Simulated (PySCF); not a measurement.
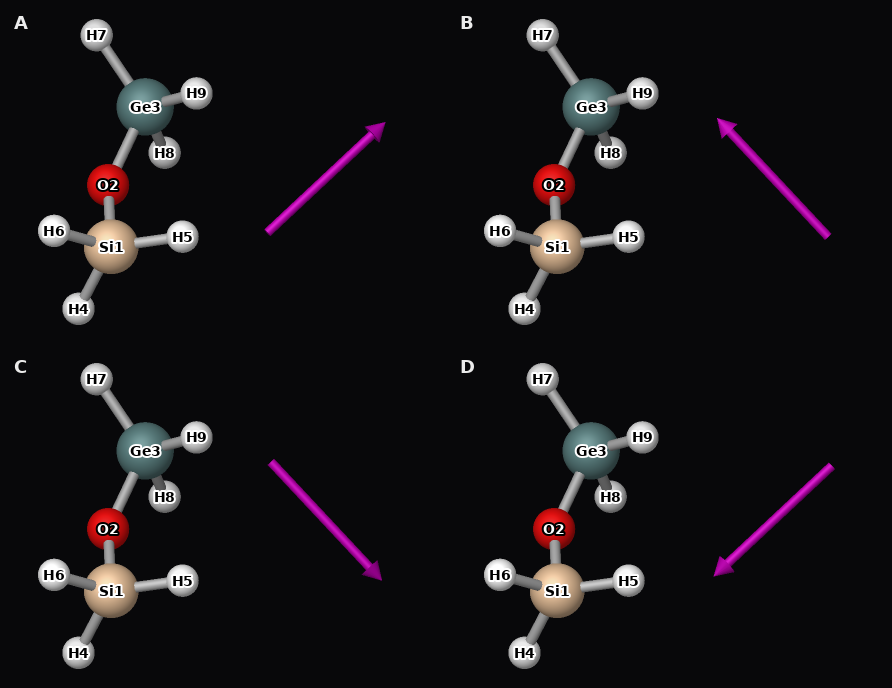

The same molecule four times, each with an arrow. Geometry: a frame of a GFN2-xTB molecular-dynamics simulation, not a minimum. Method: PBE0/def2-SVPD, gas phase (PySCF 2.14.0).

> Which arrow points along the dipole moment, from the negative to the positive end?

A. The dipole moment is 1.42 D; it points from the side of H4 to the side of H9 (the outermost atoms at the two ends).

Cost: the TDDFT PBE0/def2-SVPD run behind this (9 atoms in its input) needed 19 s on one thread (processor not recorded).
